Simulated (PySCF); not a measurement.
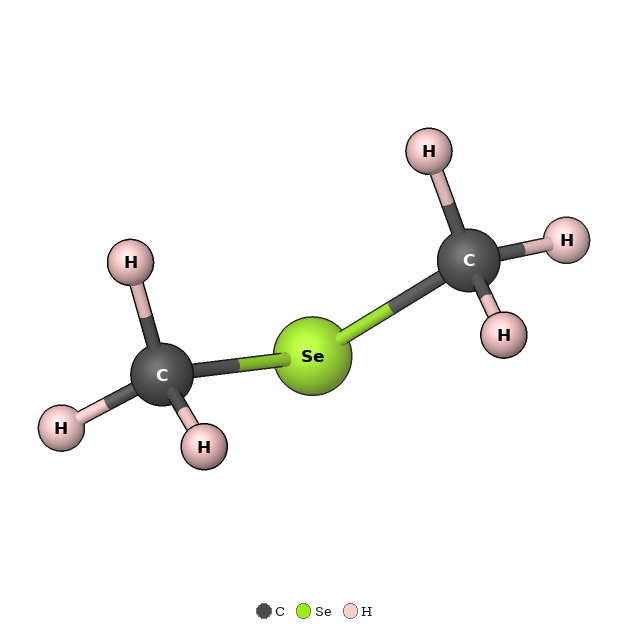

Computed geometry: PBE0-D3(BJ)/def2-SVP optimisation. No frequency run is at hand to confirm it as a minimum. Method: PBE0-D3(BJ)/def2-SVP, gas phase (PySCF 2.14.0).

Question: What are the rotational constants?

Answer: 11.421, 6.877, 4.545 GHz.

The PBE0-D3(BJ)/def2-SVP geometry optimisation behind this (9 atoms in its input) needed 7 s on one thread (processor not recorded).
